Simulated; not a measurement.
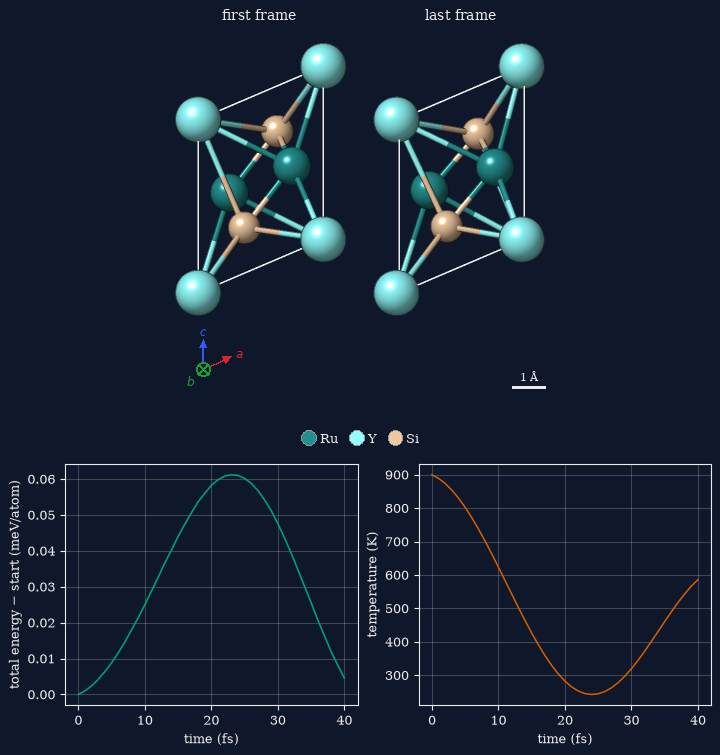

Molecular dynamics of a 5-atom cell of YSi₂Ru₂, 40 fs long. Style: ball-and-stick. Shown: the simulation cell, along the b axis. Bonds to atoms that aren't drawn are left out.

The calculation used DFT, PAW plane waves, LDA. Settings: plane-wave cutoff 420 eV; k-point mesh 4 × 4 × 3; cold smearing 0.15 eV; constant energy (NVE); velocities drawn for 900 K; time step 1 fs.

> How well is the energy conserved, and can the run be trusted?

The total energy stays between 0 and 0.061 meV per atom of its start. A straight-line fit has a slope that amounts to +0.022 meV per atom over 40 fs (under 0.1 % of the mean kinetic energy), and the ripple about it is under 0.1 % of the kinetic energy's fluctuation. With a drift under 2 % and a ripple under 7 %, the integration is accurate. The mean temperature in the second half is 364 K (standard deviation 117 K). The potential energy is still drifting at the end, so the run hasn't reached equilibrium. The potential energy in the second half lies on average 55.4 meV per atom above the first frame.

Limits of the set-up: the k-point mesh is coarse for a cell with partly filled bands.

Cost: 32 s on 2 threads of Intel(R) Xeon(R) 6975P-C (Granite Rapids) (shared host), peak memory 0.44 GiB.
